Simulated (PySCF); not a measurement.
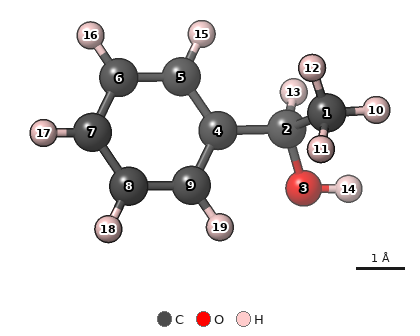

Fig. 1: The input geometry (ball-and-stick view, seen at a tilt; atoms are numbered from 1 in the order of the input).

# Spin–spin coupling calculation, with input and output: C₈H₁₀O

- system: C₈H₁₀O (1-phenylethanol), SMILES C[C@@H](O)c1ccccc1
- method: B3LYP/pcSseg-1 H:pcJ-1 indirect spin-spin coupling, non-relativistic, gas phase (PySCF 2.14.0)

The geometry comes from this level: GFN2-xTB.

The input:
```
{"job": {"xc": "B3LYP", "basis": {"default": "pcSseg-1", "H": "pcJ-1"}, "nuclei": ["H", "F", "P", "Si", "B"], "kind": "j"}, "charge": 0, "multiplicity": 1}
C     -2.289818     0.151546    -0.631050
C     -1.452836     0.052045     0.650710
O     -1.750773    -1.128996     1.367965
C      0.015348     0.052591     0.297990
C      0.722815     1.245686     0.242844
C      2.057527     1.251899    -0.120881
C      2.698711     0.063892    -0.428353
C      1.998864    -1.128976    -0.370842
C      0.662452    -1.134517    -0.013711
H     -3.352089     0.187794    -0.391942
H     -2.099363    -0.715151    -1.260054
H     -2.024273     1.049916    -1.181529
H     -1.668306     0.930734     1.283350
H     -2.703951    -1.177457     1.496570
H      0.226123     2.174366     0.487263
H      2.599933     2.185538    -0.160754
H      3.741673     0.068451    -0.709799
H      2.495294    -2.059008    -0.606969
H      0.112867    -2.061104     0.041731
```

The first line tells a small driver script what to run in PySCF; the rest is the geometry in Å.

Run as:
```bash
OMP_NUM_THREADS=1 python <driver script> task.json out
```

Output:
```
coarse grid: 15976 points
cycle   1  E = -385.8655215668  dE =  1.376e+00  |g| = 7.697e-01  |ddm| = 3.932e+00
cycle   2  E = -385.7572412131  dE =  1.083e-01  |g| = 1.093e+00  |ddm| = 1.889e+00
cycle   3  E = -385.9861436960  dE = -2.289e-01  |g| = 1.204e-01  |ddm| = 1.288e+00
cycle   4  E = -385.9887953190  dE = -2.652e-03  |g| = 4.346e-02  |ddm| = 1.431e-01
cycle   5  E = -385.9892096593  dE = -4.143e-04  |g| = 1.357e-02  |ddm| = 5.043e-02
cycle   6  E = -385.9892500701  dE = -4.041e-05  |g| = 6.222e-03  |ddm| = 1.808e-02
cycle   7  E = -385.9892607263  dE = -1.066e-05  |g| = 5.662e-04  |ddm| = 6.407e-03
cycle   8  E = -385.9892607932  dE = -6.683e-08  |g| = 2.126e-04  |ddm| = 7.132e-04
final grid: 154592 points
cycle   9  E = -386.0724380247  dE = -5.778e-05  |g| = 6.570e-03  |ddm| = 4.134e-02
cycle  10  E = -386.0724342174  dE =  3.807e-06  |g| = 7.715e-03  |ddm| = 1.314e-02
cycle  11  E = -386.0724490340  dE = -1.482e-05  |g| = 9.073e-04  |ddm| = 7.458e-03
cycle  12  E = -386.0724491759  dE = -1.419e-07  |g| = 3.340e-04  |ddm| = 1.108e-03
cycle  13  E = -386.0724491978  dE = -2.188e-08  |g| = 1.023e-04  |ddm| = 3.364e-04
cycle  14  E = -386.0724492002  dE = -2.454e-09  |g| = 3.833e-05  |ddm| = 1.297e-04
cycle  15  E = -386.0724492006  dE = -3.641e-10  |g| = 5.239e-06  |ddm| = 4.025e-05
```

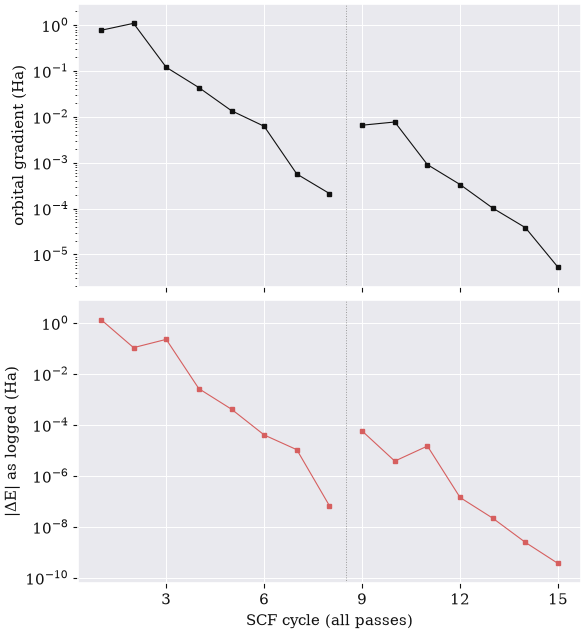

Fig. 2: Convergence of the self-consistent field: orbital gradient and size of the energy change against the SCF cycle. The dotted line marks the change from a coarse to the final integration grid. The first 8 cycles use a coarse grid, the final grid takes over at cycle 9, and the field converges after 15 cycles in all.

```
converged SCF energy = -386.0724492006

Indirect spin-spin couplings (Hz)
  i      j    bonds     total        FC       PSO       DSO        SD
  9 H   10 H    2    -12.007   -11.922     2.351    -2.436         -
  9 H   11 H    2    -13.841   -13.750     2.416    -2.508         -
  9 H   12 H    3      4.726     4.779     0.125    -0.178         -
  9 H   14 H    5     -0.303    -0.220     0.506    -0.589         -
  9 H   16 H    7     -0.388    -0.228     0.792    -0.952         -
  9 H   18 H    5     -0.285    -0.156     0.650    -0.779         -
 10 H   11 H    2    -14.478   -14.381     2.282    -2.379         -
 10 H   12 H    3     12.543    12.943     2.265    -2.665         -
 10 H   13 H    4     -0.377    -0.236     0.259    -0.400         -
 10 H   15 H    6     -0.175    -0.026     0.676    -0.826         -
 10 H   18 H    5      0.253     0.028    -1.236     1.460         -
 11 H   12 H    3      1.866     1.878     0.127    -0.139         -
 11 H   13 H    4     -1.270    -0.982     1.495    -1.784         -
 11 H   14 H    5      0.174    -0.000    -0.973     1.148         -
 12 H   13 H    3      0.316     0.505     0.721    -0.910         -
 12 H   14 H    4     -0.294    -0.638    -1.730     2.074         -
 12 H   16 H    6     -0.521    -0.328     0.895    -1.088         -
 12 H   17 H    5      0.335     0.553     1.097    -1.315         -
 12 H   18 H    4     -0.943    -0.687     1.392    -1.648         -
 13 H   16 H    7     -0.250    -0.046     1.005    -1.209         -
 13 H   17 H    6     -0.180     0.013     1.030    -1.223         -
 13 H   18 H    5     -0.256    -0.046     1.271    -1.481         -
 14 H   15 H    3      8.704     8.929     0.060    -0.285         -
 14 H   16 H    4      0.680     1.000     1.501    -1.821         -
 14 H   17 H    5      0.326     0.652     1.516    -1.842         -
 14 H   18 H    4      1.339     1.669     1.575    -1.904         -
 15 H   16 H    3      8.533     8.782     0.184    -0.432         -
 15 H   17 H    4      0.750     1.082     1.544    -1.877         -
 15 H   18 H    5      0.336     0.655     1.500    -1.819         -
 16 H   17 H    3      8.441     8.686     0.184    -0.430         -
 16 H   18 H    4      0.798     1.106     1.477    -1.786         -
 17 H   18 H    3      9.045     9.241     0.034    -0.229         -
```

Results in brief:

| quantity | value |
| --- | --- |
| outcome | converged |
| total energy | −386.072449 hartree |
| HOMO | −6.75 eV |
| LUMO | −0.24 eV |
| dipole moment | 1.75 D |
| hardware | 1 CPU thread, shared host |
| wall time | 87 s |
| peak memory | 1.3 GiB |

Hardware: one thread of Arm Neoverse N1. The machine was shared with other jobs.
